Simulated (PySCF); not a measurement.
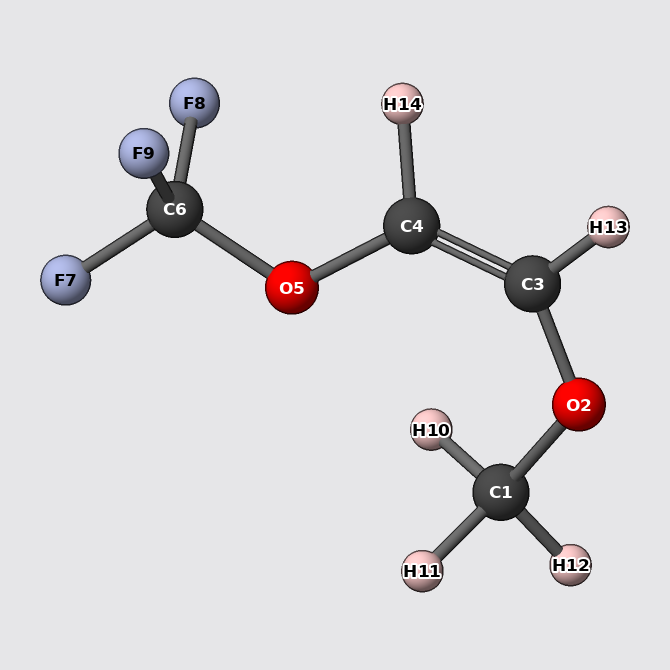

The questions are on isotropic NMR shieldings of the C atoms. Geometry: a frame of a GFN2-xTB molecular-dynamics simulation, not a minimum. Level of theory: GIAO PBE0/pcSseg-1 NMR shielding, non-relativistic, gas phase (PySCF 2.14.0).

### Which C atom is the most shielded (lowest chemical shift)?

C1 (116.5 ppm).

### Which C atom is the least shielded (highest chemical shift)?

C3 (45.6 ppm).

### How wide is the range of C shifts?

70.9 ppm.

Give the isotropic NMR shieldings of the C atoms atom by atom.

```csv
atom,σ (ppm)
C1,116.5
C3,45.6
C4,57.7
C6,46.4
```

The PBE0/pcSseg-1 NMR shielding run behind this (14 atoms in its input) took 63 s on one thread (processor not recorded).
